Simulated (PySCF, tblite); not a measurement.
**C₄H₁₄B₂N₂: geometry, infrared bands and NMR shifts**

Wanted: the infrared bands and NMR shifts of C₄H₁₄B₂N₂ (`[BH2-]1[NH2+][BH2-][NH+]1C1CCC1`), by calculation.

The runs use tblite 0.8.0 and PySCF 2.14.0, with density-fitted response routines of our own; the level of theory stands in each step. All values are computed, except where a source is named. Atoms count from 0, in the outputs and in this text.

### Step 1. The starting structure

22 atoms, charge 0, multiplicity 1; geometry from: force field or distance geometry start.

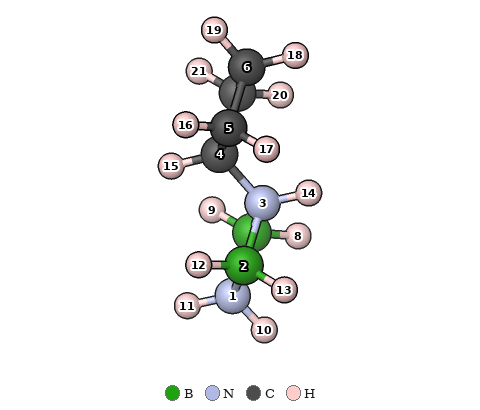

The starting geometry (boron green, nitrogen light blue, carbon dark grey, hydrogen pink), atoms numbered.

### Step 2. Geometry optimisation with GFN2-xTB

The job: settings as JSON, then the geometry in Å.

```
{"job": {"kind": "relax", "xc": "GFN2-xTB", "basis": "xTB"}, "charge": 0, "multiplicity": 1}
B     -1.601400    -1.054300     0.180300
N     -2.703800    -0.153500    -0.442500
B     -1.660700     0.957400    -0.206200
N     -0.570700     0.075700     0.397300
C      0.632300    -0.062000    -0.433000
C      1.602100     1.103300    -0.256900
C      2.635100     0.154100     0.336400
C      1.676400    -1.007700     0.161100
H     -1.963100    -1.531700     1.219300
H     -1.245400    -1.890500    -0.586600
H     -3.546700    -0.066800     0.174200
H     -2.874300    -0.362700    -1.442400
H     -1.346300     1.470400    -1.233000
H     -2.062100     1.768900     0.575100
H     -0.395700     0.278700     1.420000
H      0.420200    -0.274300    -1.503600
H      1.941300     1.537600    -1.220600
H      1.262000     1.862000     0.477900
H      2.844000     0.368300     1.416800
H      3.549800     0.057100    -0.285200
H      1.359300    -1.458700     1.129600
H      2.037300    -1.751700    -0.583700
```

Command:

```
$ OMP_NUM_THREADS=1 python probes_run.py task.json out
```

This one command runs all jobs of the session in turn.

What it wrote:

```text
step      E/eV     max force
  0    -654.86771    2.273
  1    -655.14416    0.945
  2    -655.28551    0.847
  3    -655.38599    0.441
  4    -655.41804    0.329
  5    -655.43582    0.283
  6    -655.44601    0.228
  7    -655.45203    0.163
  8    -655.45573    0.128
  9    -655.45768    0.086
 10    -655.45897    0.085
 11    -655.46001    0.064
 12    -655.46091    0.064
 13    -655.46185    0.077
 14    -655.46297    0.106
 15    -655.46414    0.087
 16    -655.46506    0.059
 17    -655.46564    0.047
 18    -655.46603    0.060
 19    -655.46639    0.055
 20    -655.46673    0.036
 21    -655.46701    0.026
 22    -655.46716    0.022
 23    -655.46724    0.019
 24    -655.46728    0.015
 25    -655.46733    0.012
 26    -655.46737    0.015
 27    -655.46741    0.012
 28    -655.46743    0.010
 29    -655.46745    0.011
 30    -655.46747    0.014
 31    -655.46750    0.012
 32    -655.46752    0.011
 33    -655.46755    0.011
 34    -655.46757    0.013
 35    -655.46759    0.009
```

Along the way: (not every step is listed)

| step | energy from step 0 (eV) | largest force (eV/Å) |
| --- | --- | --- |
| 0 | 0.0000 | 2.2727 |
| 1 | -0.2765 | 0.9451 |
| 2 | -0.4178 | 0.8473 |
| 3 | -0.5183 | 0.4409 |
| 4 | -0.5503 | 0.3293 |
| 5 | -0.5681 | 0.2829 |
| 6 | -0.5783 | 0.2278 |
| 7 | -0.5843 | 0.1629 |
| 8 | -0.5880 | 0.1285 |
| 10 | -0.5913 | 0.0851 |
| 12 | -0.5932 | 0.0645 |
| 14 | -0.5953 | 0.1059 |
| 16 | -0.5974 | 0.0588 |
| 18 | -0.5983 | 0.0600 |
| 20 | -0.5990 | 0.0357 |
| 22 | -0.5995 | 0.0217 |
| 24 | -0.5996 | 0.0154 |
| 26 | -0.5997 | 0.0150 |
| 28 | -0.5997 | 0.0100 |
| 30 | -0.5998 | 0.0143 |
| 31 | -0.5998 | 0.0116 |
| 32 | -0.5998 | 0.0112 |
| 33 | -0.5998 | 0.0110 |
| 34 | -0.5999 | 0.0128 |
| 35 | -0.5999 | 0.0090 |

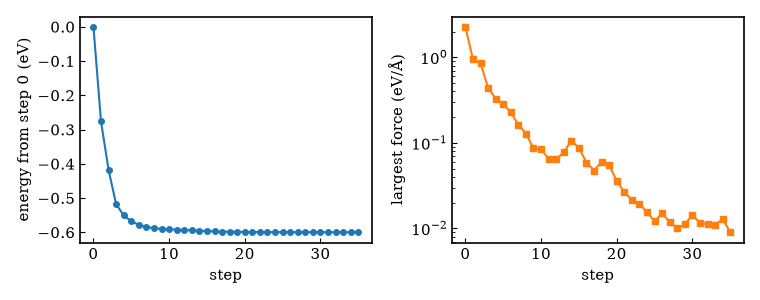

Energy and force, step by step.

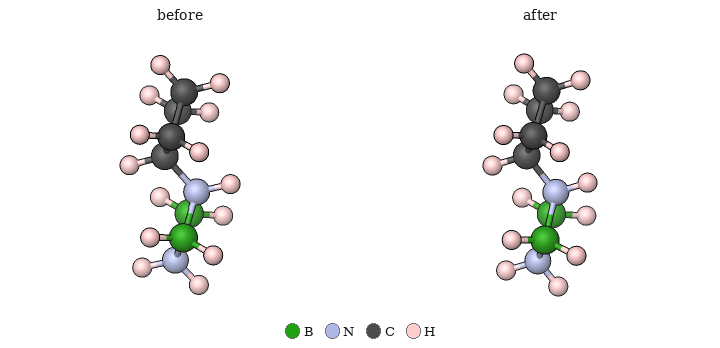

The geometry before (left) and after (right).

Distances of close pairs at the start and the end, largest changes first:

| bond | before (Å) | after (Å) | change (Å) |
| --- | --- | --- | --- |
| B2–N3 | 1.526 | 1.592 | +0.066 |
| B0–N3 | 1.545 | 1.592 | +0.047 |
| N1–B2 | 1.542 | 1.588 | +0.046 |
| N3–H14 | 1.057 | 1.013 | -0.044 |
| N1–H10 | 1.048 | 1.011 | -0.037 |
| B0–N1 | 1.554 | 1.588 | +0.034 |
| C6–H18 | 1.121 | 1.088 | -0.033 |
| C7–H20 | 1.114 | 1.088 | -0.026 |

The final coordinates are the input of the step that follows.

### Step 3. Vibrational analysis with GFN2-xTB

The job: settings as JSON, then the geometry in Å.

```
{"job": {"kind": "ir", "xc": "GFN2-xTB", "basis": "xTB"}, "charge": 0, "multiplicity": 1}
B     -1.639198    -1.130721     0.194132
N     -2.729647    -0.158420    -0.427659
B     -1.704791     1.037573    -0.227765
N     -0.579890     0.051180     0.316102
C      0.657901    -0.056911    -0.430235
C      1.639255     1.117792    -0.245111
C      2.678722     0.157492     0.355835
C      1.703844    -1.016977     0.171110
H     -1.970141    -1.537358     1.260338
H     -1.290521    -1.969163    -0.570585
H     -3.589994    -0.082144     0.098078
H     -2.968946    -0.353285    -1.390626
H     -1.396805     1.547420    -1.254489
H     -2.070824     1.793579     0.612379
H     -0.340692     0.246339     1.281011
H      0.406943    -0.267311    -1.470219
H      1.946431     1.598792    -1.170495
H      1.274845     1.882319     0.438087
H      2.941318     0.367254     1.390833
H      3.596025     0.072407    -0.222236
H      1.376775    -1.489053     1.095361
H      2.048980    -1.791419    -0.509502
```

What it wrote:

```text
mode    cm-1     km/mol
  1     -25.3      0.06
  2      57.6     24.53
  3      70.1      0.22
  4     173.6      0.35
  5     287.8     13.64
  6     324.0      0.55
  7     421.1      0.06
  8     579.1      1.21
  9     663.9      3.55
 10     719.9      4.60
 11     736.3      0.17
 12     763.8      0.20
 13     776.9      8.34
 14     786.0     12.86
 15     808.6      4.13
 16     835.5     13.63
 17     845.3     12.08
 18     905.0     17.16
 19     932.9     23.53
 20     975.9     15.64
 21     992.1      0.62
 22    1001.1      2.34
 23    1001.5     47.42
 24    1027.2    121.00
 25    1029.7      4.72
 26    1044.6      0.03
 27    1051.8     38.73
 28    1076.2      7.41
 29    1084.3    425.77
 30    1090.9     17.63
 31    1092.6     12.86
 32    1174.9      8.16
 33    1186.1      0.24
 34    1198.6     79.79
 35    1227.6     89.59
 36    1232.8      0.48
 37    1236.6    106.33
 38    1243.0     14.37
 39    1252.9      0.35
 40    1260.7      0.05
 41    1275.3      0.46
 42    1367.9     69.44
 43    1473.6      0.13
 44    1474.4      0.98
 45    1495.8      0.37
 46    1525.4     45.61
 47    2480.1    114.42
 48    2487.1    389.88
 49    2491.7    249.10
 50    2498.4     84.59
 51    2977.7     22.40
 52    2998.7      0.74
 53    3012.3      5.02
 54    3019.9     41.65
 55    3021.4     49.72
 56    3025.7     66.25
 57    3029.7     74.22
 58    3397.5      2.23
 59    3448.3      0.00
 60    3450.3      0.01
```

Which atoms move in the most intense modes:

| cm⁻¹ | km/mol | atoms |
| --- | --- | --- |
| 1027 | 121.0 | H11 52 %, N1 14 %, H10 11 % |
| 1084 | 425.8 | H8 19 %, H13 19 %, H9 17 %, H12 17 % |
| 1228 | 89.6 | H15 35 %, C4 17 % |
| 1237 | 106.3 | H15 19 %, H9 14 %, H8 13 %, H12 13 % |
| 2480 | 114.4 | H8 53 %, H13 37 % |
| 2487 | 389.9 | H13 51 %, H8 34 % |
| 2492 | 249.1 | H9 54 %, H12 37 % |
| 2498 | 84.6 | H12 52 %, H9 35 % |

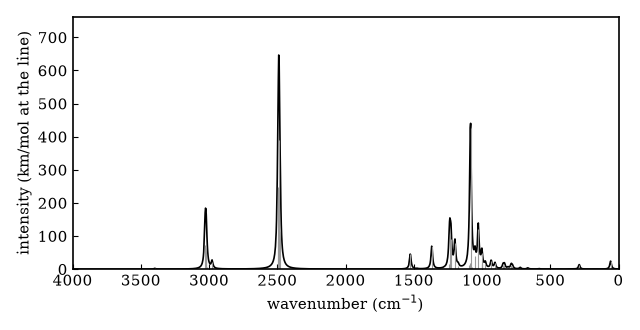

The infrared spectrum from these modes, unscaled. Lines are broadened to a width of 14 cm⁻¹ (Lorentzian).

### Step 4. Shielding tensors: PBE0/pcSseg-1

Settings changed since step 3:

```diff
@@ -1,2 +1,2 @@
-{"job": {"kind": "ir", "xc": "GFN2-xTB", "basis": "xTB"}, "charge": 0, "multiplicity": 1}
+{"job": {"kind": "nmr", "xc": "PBE0", "basis": "pcSseg-1"}, "charge": 0, "multiplicity": 1}
 B     -1.639198    -1.130721     0.194132
```

Level: GIAO PBE0/pcSseg-1 NMR shielding, non-relativistic, gas phase.

What it wrote:

```text
coarse grid: 17320 points
cycle   1  E = -319.5791497786  dE =  9.692e-01  |g| = 4.412e-01  |ddm| = 4.039e+00
cycle   2  E = -319.5893466564  dE = -1.020e-02  |g| = 4.353e-01  |ddm| = 8.581e-01
cycle   3  E = -319.6376232476  dE = -4.828e-02  |g| = 5.894e-02  |ddm| = 4.226e-01
cycle   4  E = -319.6383350545  dE = -7.118e-04  |g| = 2.320e-02  |ddm| = 6.944e-02
cycle   5  E = -319.6384481147  dE = -1.131e-04  |g| = 4.501e-03  |ddm| = 1.633e-02
cycle   6  E = -319.6384515987  dE = -3.484e-06  |g| = 1.666e-03  |ddm| = 4.310e-03
final grid: 164440 points
cycle   7  E = -319.6771782524  dE = -7.583e-05  |g| = 1.002e-02  |ddm| = 4.264e-02
cycle   8  E = -319.6771675685  dE =  1.068e-05  |g| = 1.221e-02  |ddm| = 2.013e-02
cycle   9  E = -319.6772038955  dE = -3.633e-05  |g| = 7.693e-04  |ddm| = 1.077e-02
cycle  10  E = -319.6772040227  dE = -1.272e-07  |g| = 2.434e-04  |ddm| = 7.447e-04
cycle  11  E = -319.6772040345  dE = -1.177e-08  |g| = 6.611e-05  |ddm| = 1.863e-04
cycle  12  E = -319.6772040353  dE = -8.652e-10  |g| = 2.271e-05  |ddm| = 7.291e-05
converged SCF energy = -319.6772040353

GIAO shielding tensors (ppm)
atom      isotropic    diamagn.    paramagn.     s11        s22        s33       span
  0 B      113.300     191.738     -78.438     99.268    108.177    132.456     33.188
  1 N      249.493     318.573     -69.080    237.122    239.286    272.071     34.949
  2 B      113.312     191.734     -78.422     99.273    108.196    132.467     33.194
  3 N      207.210     321.016    -113.806    189.824    200.559    231.248     41.424
  4 C      129.003     243.592    -114.589    111.653    125.802    149.555     37.902
  5 C      157.772     249.283     -91.511    138.841    151.582    182.893     44.051
  6 C      173.629     253.495     -79.866    165.185    168.977    186.726     21.542
  7 C      157.763     249.243     -91.480    138.831    151.572    182.885     44.054
  8 H       28.380      31.735      -3.355     24.639     29.001     31.500      6.861
  9 H       28.801      31.861      -3.061     24.634     29.918     31.850      7.216
 10 H       30.142      28.982       1.160     23.320     26.192     40.915     17.595
 11 H       30.058      30.271      -0.214     23.091     26.955     40.128     17.037
 12 H       28.802      31.845      -3.042     24.635     29.920     31.852      7.218
 13 H       28.382      31.725      -3.342     24.639     29.005     31.503      6.864
 14 H       29.927      35.927      -5.999     22.622     30.361     36.799     14.177
 15 H       28.294      32.869      -4.575     24.477     29.544     30.860      6.383
 16 H       29.148      30.643      -1.495     25.521     27.534     34.390      8.869
 17 H       30.049      31.702      -1.653     26.408     29.461     34.277      7.869
 18 H       29.841      30.136      -0.295     26.256     27.211     36.055      9.798
 19 H       29.918      29.340       0.578     26.719     26.776     36.259      9.540
 20 H       30.049      31.710      -1.661     26.409     29.461     34.277      7.869
 21 H       29.148      30.651      -1.503     25.521     27.533     34.390      8.868
```

Wall time 66 s (1 thread of Arm Neoverse N1, shared host); peak memory 0.93 GiB.

The references, computed at this level on geometries of the same kind, shield at (ppm): 1H TMS 31.72, 13C TMS 186.9, 15N NH3 267.7, 11B BF3·OEt2 100.1. Their shielding less the atom's gives the shift. The references are single molecules in the gas phase, so shifts against H2O, NH3, PH3, H3PO4 or CFCl3 are not on the usual liquid scales and can be off by tens of ppm. Atoms listed in one row are averaged.

| atoms | environment | σ (ppm) | δ (ppm) | δ scaled to CDCl3 |
| --- | --- | --- | --- | --- |
| C4 | sp3 CH bonded to N | 129.0 | 57.9 | 54.6 |
| C5, C7 | sp3 CH2 in a ring | 157.8 | 29.2 | 26.5 |
| C6 | sp3 CH2 in a ring | 173.6 | 13.3 | 11.1 |
| H15 | hydrogen on an sp3 CH bonded to N | 28.29 | 3.42 | 3.33 |
| H8, H13 | hydrogen on a boron bonded to 2 N, in a 4-membered ring | 28.38 | 3.34 | – |
| H9, H12 | hydrogen on a boron bonded to 2 N, in a 4-membered ring | 28.80 | 2.92 | – |
| H16, H21 | hydrogen on an sp3 CH2 in a ring | 29.15 | 2.57 | 2.53 |
| H18 | hydrogen on an sp3 CH2 in a ring | 29.84 | 1.88 | 1.87 |
| H19 | hydrogen on an sp3 CH2 in a ring | 29.92 | 1.80 | 1.80 |
| H14 | hydrogen on a donor nitrogen of a Lewis adduct | 29.93 | 1.79 | – |
| H17, H20 | hydrogen on an sp3 CH2 in a ring | 30.05 | 1.67 | 1.68 |
| H11 | hydrogen on a donor nitrogen of a Lewis adduct | 30.06 | 1.66 | – |
| H10 | hydrogen on a donor nitrogen of a Lewis adduct | 30.14 | 1.57 | – |
| B0, B2 | boron bonded to 2 N, 2 H, in a 4-membered ring | 113.3 | -13.2 | – |
| N3 | donor nitrogen of a Lewis adduct | 207.2 | 60.5 | – |
| N1 | donor nitrogen of a Lewis adduct | 249.5 | 18.2 | – |

The scaled column applies a straight-line fit of computed shieldings to shifts measured in CDCl3 (root-mean-square error 0.16 ppm for H, 1.9 ppm for C).

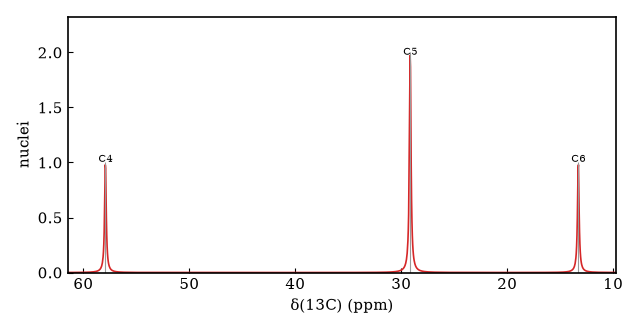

13C lines at the computed shifts, without couplings. Lines are broadened to a width of 0.18 ppm (Lorentzian).

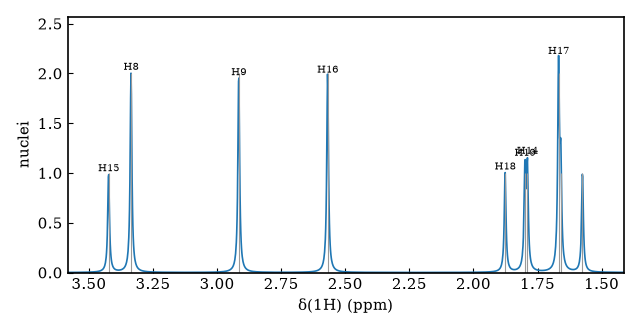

1H lines at the computed shifts, without couplings. Lines are broadened to a width of 0.01 ppm (Lorentzian).

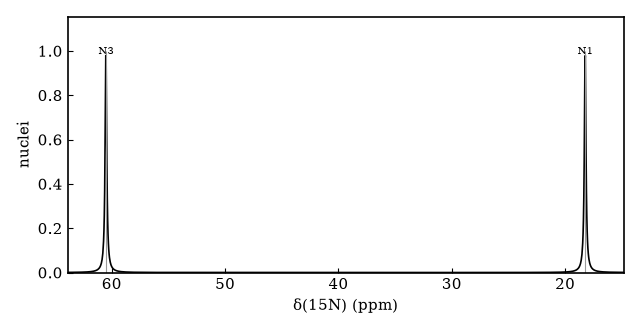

15N lines at the computed shifts, without couplings. Lines are broadened to a width of 0.17 ppm (Lorentzian).

Charges from the same density, by scheme (e):

| atoms | Mulliken | IAO | Hirshfeld | ESP fit |
| --- | --- | --- | --- | --- |
| B0, B2 | 0.08 | -0.11 | 0.02 | 0.04 |
| N1 | -0.45 | -0.42 | -0.13 | -0.35 |
| N3 | -0.51 | -0.27 | -0.08 | -0.20 |
| C4 | -0.13 | 0.00 | 0.04 | 0.35 |
| C5, C7 | -0.13 | -0.28 | -0.07 | -0.24 |
| C6 | -0.24 | -0.27 | -0.07 | -0.01 |

Hirshfeld charges:

B0 0.02; N1 -0.13; B2 0.02; N3 -0.08; C4 0.04; C5 -0.07; C6 -0.07; C7 -0.07; H8 -0.09; H9 -0.09; H10 0.15; H11 0.14; H12 -0.09; H13 -0.09; H14 0.13; H15 0.04; H16 0.04; H17 0.04; H18 0.04; H19 0.04; H20 0.04; H21 0.04

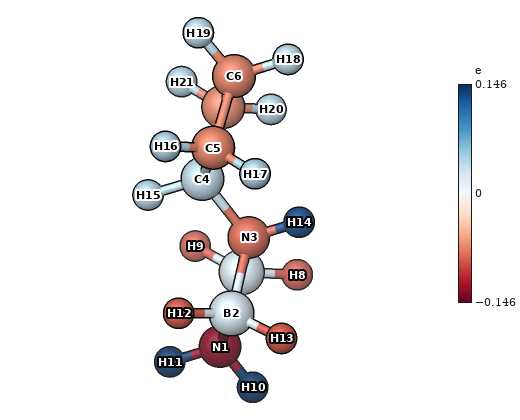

Hirshfeld charges, as colours on the atoms.

Mayer bond orders: B0–N1 0.73, N1–B2 0.73, B2–N3 0.70, N3–C4 0.89, C4–C5 1.01, C5–C6 1.05, C6–C7 1.05, N3–B0 0.70, C7–C4 1.01.

Ring of atoms B0, N1, B2, N3: NICS(0) -4.7, NICS(1) -0.4, NICS(1)zz 2.1 ppm (means of both faces).

Ring of atoms C4, C5, C6, C7: NICS(0) 1.5, NICS(1) -0.2, NICS(1)zz 4.0 ppm (means of both faces).

### Step 5. Results

| quantity | value |
| --- | --- |
| strongest single infrared mode (GFN2-xTB) | 1084 cm⁻¹, 426 km/mol |
| zero-point energy (GFN2-xTB) | 120.3 kcal/mol |
| 13C shifts against TMS (PBE0/pcSseg-1, means over atoms taken as alike) | 57.9, 29.2, 13.3 ppm |
| 1H shifts against TMS (PBE0/pcSseg-1, means over atoms taken as alike) | 3.42, 3.34, 2.92, 2.57, 1.88, 1.80, 1.79, 1.67, 1.66, 1.57 ppm |
| 11B shifts against BF3·OEt2 (PBE0/pcSseg-1, means over atoms taken as alike) | -13.2 ppm |
| 15N shifts against NH3 (PBE0/pcSseg-1) | 60.5, 18.2 ppm |

**Reading.** The optimisation took 35 steps and gained 0.600 eV; among the close pairs (by a distance rule), B2–N3 changed most, from 1.526 to 1.592 Å. The lowest mode is imaginary (25i cm⁻¹), so the xTB geometry is not a minimum. The strongest single mode, at 1084 cm⁻¹, has its largest shares on H8, H13, H9 and H12 (the list is cut at 4 atoms). GFN2-xTB is a fitted tight-binding method: band positions and strengths are rough. Its intensities can rank the bands wrongly. C4 (sp3 CH bonded to N) lies farthest downfield among carbon, at 57.9 ppm; pulled downfield by the heteroatom. The most deshielded hydrogen is H15 (hydrogen on an sp3 CH bonded to N), at 3.42 ppm: its carbon carries N, an electronegative neighbour.
